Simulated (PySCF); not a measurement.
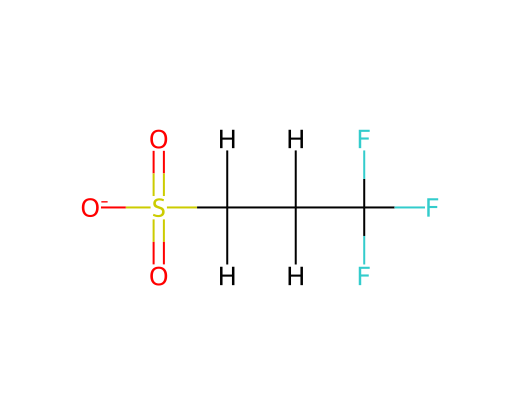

(Drawn from a calculation with PySCF.)

Skeletal drawing of a molecule. Charge −1, singlet.

> Write the SMILES.

O=S(=O)([O-])CCC(F)(F)F

> What is the molecular formula?

C3H4F3O3S, charge -1.

The PBE0-D3(BJ)/def2-SVP geometry optimisation behind this (14 atoms in its input) took 4.2 min (wall time) on one thread (processor not recorded).
